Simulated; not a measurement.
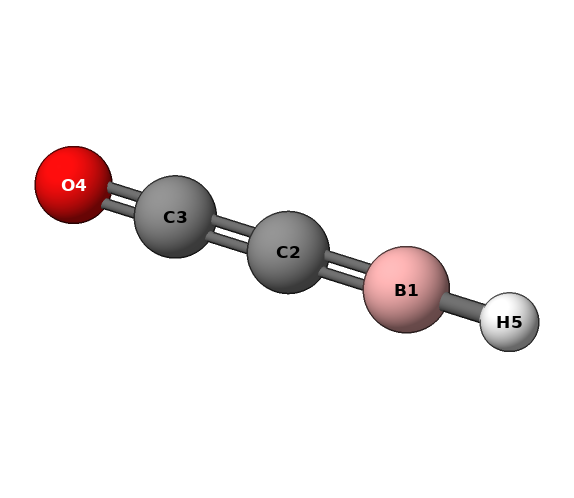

The questions are on Mulliken charges. The computed structure is the end point of a PBE0-D4/def2-TZVP optimisation. No frequency run is at hand to confirm it as a minimum. Level of theory: RKS PBE0-D4/def2-TZVP.

### Which atom carries the highest charge (most positive or least negative)?

C3 (0.23 e).

### And the lowest?

O4 (−0.14 e).

List the Mulliken charges.

| atom | value (e) |
| --- | --- |
| B1 | −0.11 |
| C2 | −0.08 |
| C3 | 0.23 |
| O4 | −0.14 |
| H5 | 0.10 |

Mulliken values depend strongly on the basis set and can even reverse the polarity of a bond.

Timing: the PBE0-D4/def2-TZVP run behind this (5 atoms in its input) took 7 s (wall time) on 2 threads of Intel Xeon Platinum 8223CL. The host was shared, so the time is rough. The program was a development build.
